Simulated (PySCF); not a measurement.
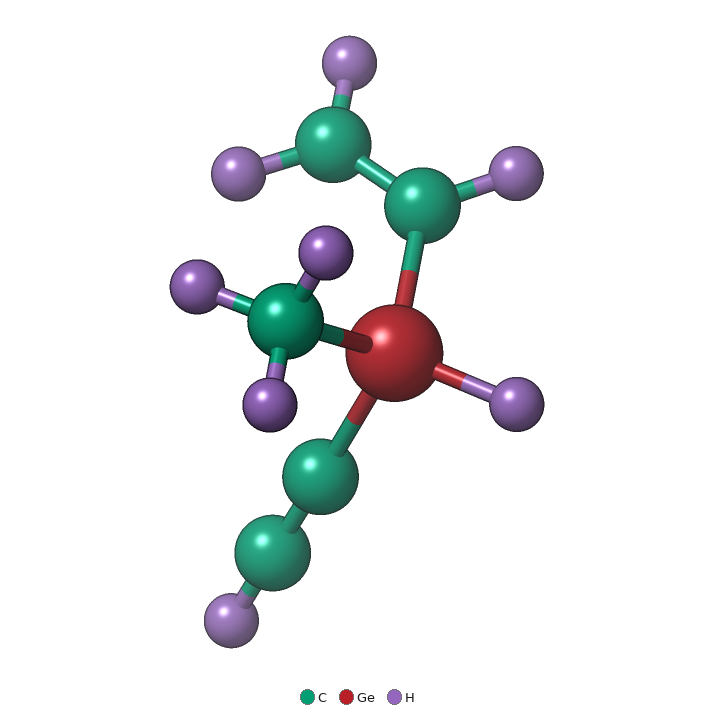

The geometry was computed by an optimisation with GFN2-xTB. No frequency run is at hand to confirm it as a minimum. Level of theory: ωB97X-D/def2-SVPD, gas phase (PySCF 2.14.0). Excitations: vertical, linear response.

What does the calculation give?

The species is C5H8Ge (`C#[C][Ge@H]([CH3])[CH]=C`).
- dipole moment: 0.77 D
- HOMO energy (Kohn–Sham orbital): −9.70 eV
- LUMO energy (Kohn–Sham orbital): 1.27 eV
- HOMO–LUMO gap: 10.97 eV
- mean static polarisability: 86.6 bohr³
- lowest vertical singlet excitation: 6.28 eV
- its oscillator strength: 0.001
- brightest of the 8 lowest singlets: 7.13 eV
- its oscillator strength: 0.25

The geometry is semi-empirical. Around Ge such bond lengths and angles can be off by a tenth of an ångström or more and by several degrees, and values that hang on the shape move with them.

Timing: the TDDFT wB97X-D/def2-SVPD run behind this (14 atoms in its input) took 59 s on one thread of Arm Neoverse N1, with a peak memory of 0.86 GiB. The host was shared with other jobs.
